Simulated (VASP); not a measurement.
# C: a series in uniaxial stress along [001]

Strain engineering needs slopes: what does uniaxial stress along [001] do to the lattice and the band edges of C?

Calculated with VASP 6.6.1; LDA; plane waves and PAW (C), in the first sound run; inputs show where later runs differ.

**1. Set-up**

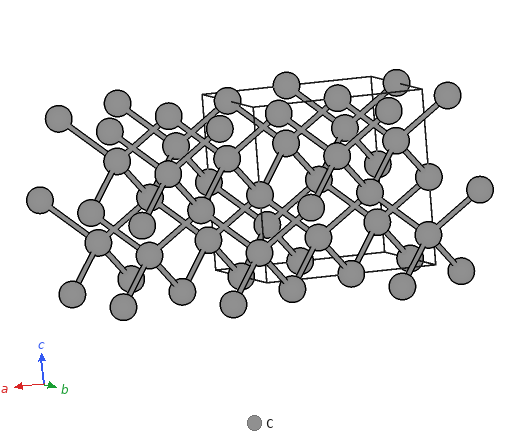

Start, viewed from a free direction; carbon grey. 2×2×1 cells are drawn. This picture shows the conventional cell, with its axes. Some periodic images of atoms are drawn too.

Structure file:

```
C
1.0
     0.00000    1.78350    1.78350
     1.78350    0.00000    1.78350
     1.78350    1.78350    0.00000
C
2
Cartesian
  0.0000 0.0000 0.0000
  0.8918 0.8918 0.8918
```

**2. Relax the crystal, LDA**

The series starts from the cell that this level prefers, so that zero strain is near zero stress.

This step took 2 runs in a row; the last is shown.

Level: LDA; plane waves and PAW (C).

File INCAR:

```
SYSTEM = C
PREC = Accurate
ENCUT = 600
EDIFF = 1E-07
NELM = 120
ISMEAR = 0
SIGMA = 0.02
LREAL = .FALSE.
ALGO = Normal
GGA = CA
NBANDS = 10
LASPH = .TRUE.
LORBIT = 11
LWAVE = .FALSE.
LCHARG = .FALSE.
KPAR = 12
IBRION = 2
NSW = 40
ISIF = 3
EDIFFG = -0.005
POTIM = 0.4
```

File POSCAR:

```
C
1.0
    0.0000000000      1.7668691223      1.7668691223
    1.7668691223      0.0000000000      1.7668691223
    1.7668691223      1.7668691223      0.0000000000
C
2
Direct
    0.0000000000      0.0000000000      0.0000000000
    0.2500000000      0.2500000000      0.2500000000
```

File KPOINTS:

```
Automatic mesh
0
Gamma
14 14 14
0 0 0
```

Potentials, in the order of the species: C (LDA family, release 64).

The run is started by

```
mpirun -np 12 vasp_std
```

Log:

```text
[banner, memory and clock lines left out]
running   12 mpi-ranks, on    1 nodes
[...]
|                                                                             |
|           W    W    AA    RRRRR   N    N  II  N    N   GGGG   !!!           |
|           W    W   A  A   R    R  NN   N  II  NN   N  G    G  !!!           |
|           W    W  A    A  R    R  N N  N  II  N N  N  G       !!!           |
|           W WW W  AAAAAA  RRRRR   N  N N  II  N  N N  G  GGG   !            |
|           WW  WW  A    A  R   R   N   NN  II  N   NN  G    G                |
|           W    W  A    A  R    R  N    N  II  N    N   GGGG   !!!           |
|                                                                             |
|     For optimal performance we recommend to set                             |
|       NCORE = 2 up to number-of-cores-per-socket                            |
|     NCORE specifies how many cores store one orbital (NPAR=cpu/NCORE).      |
|     This setting can greatly improve the performance of VASP for DFT.       |
[...]
|     Unfortunately you need to use the default for GW and RPA                |
|     calculations (for HF NCORE is supported but not extensively tested      |
|     yet).                                                                   |
|                                                                             |

 LDA part: xc-table for (Slater(with rela. corr.)+CA(PZ))
 , standard interpolation
 POSCAR, INCAR and KPOINTS ok, starting setup
[...]
entering main loop
       N       E                     dE             d eps       ncg     rms          rms(c)
DAV:   1     0.225764946951E-01    0.22576E-01   -0.54446E+03  2120   0.891E+02
DAV:   2    -0.207061526879E+02   -0.20729E+02   -0.19786E+02  2798   0.131E+02
DAV:   3    -0.211142547769E+02   -0.40810E+00   -0.40710E+00  2488   0.154E+01
DAV:   4    -0.211151186072E+02   -0.86383E-03   -0.86376E-03  2274   0.831E-01
[...]
DAV:   9    -0.202521614010E+02    0.12387E-04   -0.34034E-05  2370   0.497E-02    0.194E-02
DAV:  10    -0.202521627672E+02   -0.13661E-05   -0.17725E-06  2274   0.121E-02    0.447E-03
DAV:  11    -0.202521627009E+02    0.66249E-07   -0.56513E-08  1640   0.199E-03
   1 F= -.20252163E+02 E0= -.20252163E+02  d E =-.202522E+02
[...]
reached required accuracy - stopping structural energy minimisation
```

Elapsed: 2 s, on 12 MPI ranks of AMD EPYC 7R43, shared host; peak memory 0.95 GiB; 17 s of CPU time.

Lines that name or quote the potential files are left out of all logs, and their timing lines are given in words.

OUTCAR, selected parts (step 2):

```text
  Total        0.0025777      0.0025777      0.0025777      0.0000000      0.0000000      0.0000000
  in kB        0.3743643      0.3743643      0.3743643      0.0000000      0.0000000      0.0000000
  external PRESSURE =       0.3743643 kB  Pullay stress =       0.0000000 kB

 POSITION                                       TOTAL-FORCE (eV/Angst)
 -----------------------------------------------------------------------------------
      0.00000      0.00000      0.00000        -0.000000     -0.000000     -0.000000
      0.88343      0.88343      0.88343         0.000000      0.000000      0.000000
 -----------------------------------------------------------------------------------
    total drift:                                0.000000      0.000000      0.000000

  FREE ENERGIE OF THE ION-ELECTRON SYSTEM (eV)
  ---------------------------------------------------
  free  energy   TOTEN  =       -20.2521627009 eV

  energy  without entropy=      -20.2521627009  energy(sigma->0) =      -20.25216270

 reached required accuracy - stopping structural energy minimisation

[... 3 further parts left out ...]
[key lines of the parts left out:]
E-fermi :  10.2749
```

Numbers from this step:

```
energy(sigma→0) of the program : -20.2522 eV
stress, compression positive   : xx, yy, zz 0.04, 0.04, 0.04 GPa
volume                         : 11.032 Å³
ionic steps                    : 1
```

**3. Strain across the axis, LDA**

One member in full: the axis is strained by 0.5 %, and the two directions across it are strained alike until their mean stress is under 0.012 GPa or five steps are spent.

This step took 3 runs, each at a new trial strain with the atoms of the one before; the last is shown.

Level: LDA; plane waves and PAW (C).

Edit INCAR of step 2 so:

```diff
@@ -15,7 +15,7 @@
 LCHARG = .FALSE.
-KPAR = 12
-IBRION = 2
-NSW = 40
-ISIF = 3
-EDIFFG = -0.005
-POTIM = 0.4
+KPAR = 3
+IBRION = 1
+NSW = 25
+ISIF = 2
+EDIFFG = -0.004
+POTIM = 0.3
```

File POSCAR:

```
C
1.0
    0.0000000000      1.7658882280      1.7757034680
    1.7658882280      0.0000000000      1.7757034680
    1.7658882280      1.7658882280      0.0000000000
C
2
Direct
    0.0000000000      0.0000000000      0.0000000000
    0.2500000000      0.2500000000      0.2500000000
```

KPOINTS is that of step 2.

The run is started by

```
mpirun -np 3 vasp_std
```

Log:

```text
[banner, memory and clock lines left out]
running    3 mpi-ranks, on    1 nodes
[...]
LDA part: xc-table for (Slater(with rela. corr.)+CA(PZ))
 , standard interpolation
 POSCAR, INCAR and KPOINTS ok, starting setup
[...]
entering main loop
       N       E                     dE             d eps       ncg     rms          rms(c)
DAV:   1    -0.384762084662E+00   -0.38476E+00   -0.53944E+03  5014   0.890E+02
DAV:   2    -0.207134061842E+02   -0.20329E+02   -0.19562E+02  6498   0.131E+02
DAV:   3    -0.211046824870E+02   -0.39128E+00   -0.39027E+00  5766   0.150E+01
DAV:   4    -0.211055439660E+02   -0.86148E-03   -0.86144E-03  5262   0.831E-01
[...]
DAV:   9    -0.202515119372E+02    0.11927E-04   -0.33721E-05  5554   0.496E-02    0.193E-02
DAV:  10    -0.202515133435E+02   -0.14063E-05   -0.17684E-06  5356   0.121E-02    0.449E-03
DAV:  11    -0.202515132826E+02    0.60886E-07   -0.57013E-08  3684   0.200E-03
   1 F= -.20251513E+02 E0= -.20251513E+02  d E =-.202515E+02
 BRION: g(F)=  0.763E-48 g(S)=  0.000E+00
 reached required accuracy - stopping structural energy minimisation
```

Wall time 8 s (3 MPI ranks); peak memory 0.31 GiB; 22 s of CPU time.

From OUTCAR (step 3):

```text
  Total       -0.0000577     -0.0000577     -0.3659176      0.0000000     -0.0000000      0.0000000
  in kB       -0.0083444     -0.0083444    -52.9379316      0.0000000     -0.0000000      0.0000000
  external PRESSURE =     -17.6515401 kB  Pullay stress =       0.0000000 kB

 POSITION                                       TOTAL-FORCE (eV/Angst)
 -----------------------------------------------------------------------------------
      0.00000      0.00000      0.00000         0.000000      0.000000     -0.000000
      0.88294      0.88294      0.88785        -0.000000     -0.000000      0.000000
 -----------------------------------------------------------------------------------
    total drift:                                0.000000      0.000000      0.000000

  FREE ENERGIE OF THE ION-ELECTRON SYSTEM (eV)
  ---------------------------------------------------
  free  energy   TOTEN  =       -20.2515132826 eV

  energy  without entropy=      -20.2515132826  energy(sigma->0) =      -20.25151328

[... 1 part as in an earlier step ...]

[... 3 further parts left out ...]
[key lines of the parts left out:]
E-fermi :  10.3359
```

Read from the output:

* energy(sigma→0) of the program: -20.2515 eV
* stress, compression positive: xx, yy, zz 0.00, 0.00, -5.29 GPa
* ionic steps: 1

**4. Band edges, TB-mBJ with spin-orbit coupling**

Short lines in KPOINTS_OPT sample the zone centre along and across the axis, for masses, and the other valleys.

Level: TB-mBJ, spin-orbit coupling; plane waves and PAW (C).

File INCAR:

```
SYSTEM = C
PREC = Accurate
ENCUT = 600
EDIFF = 1E-06
NELM = 150
ISMEAR = 0
SIGMA = 0.02
LREAL = .FALSE.
ALGO = Normal
METAGGA = MBJ
LASPH = .TRUE.
LNONCOLLINEAR = .TRUE.
MAGMOM = 0 0 0 0 0 0
NBANDS = 18
GGA_COMPAT = .FALSE.
LSORBIT = .TRUE.
LWAVE = .FALSE.
LCHARG = .FALSE.
KPAR = 3
```

POSCAR is that of step 3.

File KPOINTS:

```
Automatic mesh
0
Gamma
11 11 11
0 0 0
```

File KPOINTS_OPT:

```
Line mode
6
Line-mode
Reciprocal
  0.00000000   0.00000000   0.00000000
  0.01413060   0.01413060  -0.00000000

  0.00000000   0.00000000   0.00000000
 -0.00000000  -0.01405249  -0.01405249

  0.31000000   0.31000000   0.00000000
  0.50000000   0.50000000   0.00000000

  0.00000000   0.31000000   0.31000000
  0.00000000   0.50000000   0.50000000

  0.45000000   0.45000000   0.45000000
  0.50000000   0.50000000   0.50000000

  0.45000000   0.00000000   0.00000000
  0.50000000   0.00000000   0.00000000

  0.42500000   0.42500000   0.00000000
  0.42500000   0.43905249   0.01405249

  0.50000000   0.50000000   0.50000000
  0.49006339   0.50993661   0.50000000
```

The run is started by

```
mpirun -np 3 vasp_ncl
```

Log:

```text
[banner, memory and clock lines left out]
running    3 mpi-ranks, on    1 nodes
[...]
|                                                                             |
|               ----> ADVICE to this user running VASP <----                  |
|                                                                             |
|     You enforced a specific xc type in the INCAR file but a different       |
|     [... a line on the potential file left out ...]
|     I HOPE YOU KNOW WHAT YOU ARE DOING!                                     |
|                                                                             |

 LDA part: xc-table for (None), standard interpolation
 POSCAR, INCAR and KPOINTS ok, starting setup
[...]
entering main loop
       N       E                     dE             d eps       ncg     rms          rms(c)
DAV:   1     0.817893533100E+01    0.81789E+01   -0.45170E+03  4544   0.984E+02
DAV:   2    -0.206009241595E+02   -0.28780E+02   -0.26747E+02  6310   0.185E+02
DAV:   3    -0.215098928541E+02   -0.90897E+00   -0.90054E+00  5358   0.256E+01
DAV:   4    -0.215130754618E+02   -0.31826E-02   -0.31818E-02  5578   0.183E+00
[...]
DAV:  23    -0.195254384000E+02    0.14724E-03   -0.79086E-08  2352   0.304E-03    0.222E-04
DAV:  24    -0.195254311302E+02    0.72698E-05   -0.94317E-09  2346   0.118E-03    0.377E-04
DAV:  25    -0.195254320072E+02   -0.87701E-06   -0.91298E-10  2340   0.363E-04
   1 F= -.19525432E+02 E0= -.19525432E+02  d E =-.128819E-27  mag=    -0.0000     0.0000     0.0000
 Start KPOINTS_OPT (optional k-point list driver)
k-point batch [1-48\48]
       N       E                     dE             ncg
DAV:   1     0.231333256043E+04   -0.12405E+05     1728
DAV:   2     0.789165325229E+03   -0.15242E+04     2494
DAV:   3     0.744368564920E+03   -0.44797E+02     1930
DAV:   4     0.744240186185E+03   -0.12838E+00     2158
DAV:   5     0.744239851159E+03   -0.33503E-03     1874
DAV:   6     0.744239850032E+03   -0.11266E-05     1788
DAV:   7     0.744239849972E+03   -0.59861E-07     1456
```

The job ended after 72 s (3 MPI ranks; peak memory 0.57 GiB).

OUTCAR, selected parts (step 4):

```text
  LATTYP: Found a body centered tetragonal cell.
 ALAT       =     2.4973430817
 C/A-ratio  =     1.4220741083

 Subroutine GETGRP returns: Found 16 space group operations
 (whereof  8 operations were pure point group operations)

The static configuration has the point symmetry D_2d.
 The point group associated with its full space group is D_4h.

 Found    126 irreducible k-points:

   k-points           NKPTS =    126   k-points in BZ     NKDIM =    126   number of bands    NBANDS=     18

   dimension x,y,z NGX =    20 NGY =   20 NGZ =   20
   dimension x,y,z NGXF=    40 NGYF=   40 NGZF=   40

   ENCUT  =  600.0 eV  44.10 Ry    6.64 a.u.   5.00  5.00  4.99*2*pi/ulx,y,z

   NELECT =       8.0000    total number of electrons

 E-fermi :  10.2110

 k-point     1 :       0.0000    0.0000    0.0000
  band No.  band energies     occupation
    ...
      4       9.9678      1.00000
      5      10.0584      1.00000
      6      10.0584      1.00000
      7      10.0660      1.00000
      8      10.0660      1.00000
      9      16.6916      0.00000
     10      16.6916      0.00000
     11      16.6992      0.00000
     12      16.6992      0.00000
     13      16.7643      0.00000
    ...

 k-point     2 :       0.0909    0.0000    0.0000
  band No.  band energies     occupation
    ...
      4       8.6310      1.00000
      5       9.6438      1.00000
      6       9.6438      1.00000
      7       9.7094      1.00000
      8       9.7094      1.00000
      9      17.1932      0.00000
     10      17.1932      0.00000
     11      17.2290      0.00000
     12      17.2290      0.00000
     13      17.4826      0.00000
    ...

  Total       -4.6303497     -4.6303497     -5.0825090      0.0000000      0.0000000     -0.0000000
  in kB     -669.8807801   -669.8807801   -735.2954453      0.0000000      0.0000000     -0.0000000
  external PRESSURE =    -691.6856685 kB  Pullay stress =       0.0000000 kB

 POSITION                                       TOTAL-FORCE (eV/Angst)
 -----------------------------------------------------------------------------------
      0.00000      0.00000      0.00000        -0.000000     -0.000000     -0.000000
      0.88294      0.88294      0.88785         0.000000      0.000000      0.000000
 -----------------------------------------------------------------------------------
    total drift:                                0.000000      0.000000     -0.000000

  FREE ENERGIE OF THE ION-ELECTRON SYSTEM (eV)
  ---------------------------------------------------
  free  energy   TOTEN  =       -19.5254320072 eV

  energy  without entropy=      -19.5254320072  energy(sigma->0) =      -19.52543201

 Spin-Orbit-Coupling matrix elements
 Ion:    1  E_soc:     -0.0000106
 Ion:    2  E_soc:     -0.0000106

[... 1 part as in an earlier step ...]

[... 7 further parts left out ...]
```

**5. Band edges, r2SCAN with spin-orbit coupling**

Short lines in KPOINTS_OPT sample the zone centre along and across the axis, for masses, and the other valleys.

Level: r2SCAN, spin-orbit coupling; plane waves and PAW (C).

Edit INCAR of step 4 so:

```diff
@@ -4,3 +4,3 @@
 EDIFF = 1E-06
-NELM = 150
+NELM = 100
 ISMEAR = 0
@@ -9,3 +9,3 @@
 ALGO = Normal
-METAGGA = MBJ
+METAGGA = R2SCAN
 LASPH = .TRUE.
```

POSCAR is that of step 4.

KPOINTS is that of step 4.

KPOINTS_OPT is that of step 4.

The run is started by

```
mpirun -np 3 vasp_ncl
```

Log:

```text
[banner, memory and clock lines left out]
running    3 mpi-ranks, on    1 nodes
[...]
[... a notice as in an earlier step ...]

 LDA part: xc-table for (None), standard interpolation
 POSCAR, INCAR and KPOINTS ok, starting setup
[...]
entering main loop
       N       E                     dE             d eps       ncg     rms          rms(c)
DAV:   1    -0.935320738855E+01   -0.93532E+01   -0.46534E+03  4544   0.101E+03
DAV:   2    -0.390239481956E+02   -0.29671E+02   -0.27550E+02  6348   0.191E+02
DAV:   3    -0.399604202975E+02   -0.93647E+00   -0.92749E+00  5322   0.264E+01
DAV:   4    -0.399636484343E+02   -0.32281E-02   -0.32274E-02  5566   0.187E+00
[...]
DAV:   8    -0.376217491551E+02   -0.12990E-02   -0.61672E-03  5058   0.732E-01    0.433E-01
DAV:   9    -0.376221168562E+02   -0.36770E-03   -0.16913E-04  5180   0.183E-01    0.157E-02
DAV:  10    -0.376221170806E+02   -0.22446E-06   -0.42373E-06  5354   0.203E-02
   1 F= -.37622117E+02 E0= -.37622117E+02  d E =-.602564E-16  mag=    -0.0000     0.0000    -0.0000
 Start KPOINTS_OPT (optional k-point list driver)
k-point batch [1-48\48]
       N       E                     dE             ncg
DAV:   1     0.224461096495E+04   -0.12473E+05     1728
DAV:   2     0.717899298765E+03   -0.15267E+04     2504
DAV:   3     0.671654657246E+03   -0.46245E+02     1890
DAV:   4     0.671515058814E+03   -0.13960E+00     2140
DAV:   5     0.671514712223E+03   -0.34659E-03     1836
DAV:   6     0.671514711077E+03   -0.11460E-05     1746
DAV:   7     0.671514711022E+03   -0.55336E-07     1434
```

Wall time 2.2 min (3 MPI ranks); peak memory 0.55 GiB; 6.5 min of CPU time.

OUTCAR, selected parts (step 5):

```text
  Total        0.6785481      0.6785481      0.2886492      0.0000000      0.0000000      0.0000000
  in kB       98.1667327     98.1667327     41.7593804      0.0000000      0.0000000      0.0000000
  external PRESSURE =      79.3642819 kB  Pullay stress =       0.0000000 kB

 POSITION                                       TOTAL-FORCE (eV/Angst)
 -----------------------------------------------------------------------------------
      0.00000      0.00000      0.00000         0.000000      0.000000      0.000000
      0.88294      0.88294      0.88785        -0.000000     -0.000000     -0.000000
 -----------------------------------------------------------------------------------
    total drift:                                0.000000      0.000000      0.000000

  FREE ENERGIE OF THE ION-ELECTRON SYSTEM (eV)
  ---------------------------------------------------
  free  energy   TOTEN  =       -37.6221170806 eV

  energy  without entropy=      -37.6221170806  energy(sigma->0) =      -37.62211708

[... 2 parts as in an earlier step ...]

[... 1 further part left out ...]
[key lines of the parts left out:]
E-fermi :  10.4272
```

Read from the output:

```
energy(sigma→0) of the program : -37.6221 eV
stress, compression positive   : xx, yy, zz 9.82, 9.82, 4.18 GPa
```

The run ends at a pressure of 7.94 GPa.

(Part 1 of 2 ends here.)

[Lines on the potential files, build, host, timing and source positions are cut from VASP's logs without a mark.]

[Logs are printed without paths, hosts, clocks, repeated set-up lines and the standing remarks that a program may print on its own settings, such as how far it seeks lower states.]

[Hosts, paths, dates, database ids (printed as entryN), source tags and the programs' standing remarks are cut or masked in the printed files.]

[In band tables of VASP the shares of atoms and orbitals are scaled to a sum of 1 inside the atoms' spheres.]
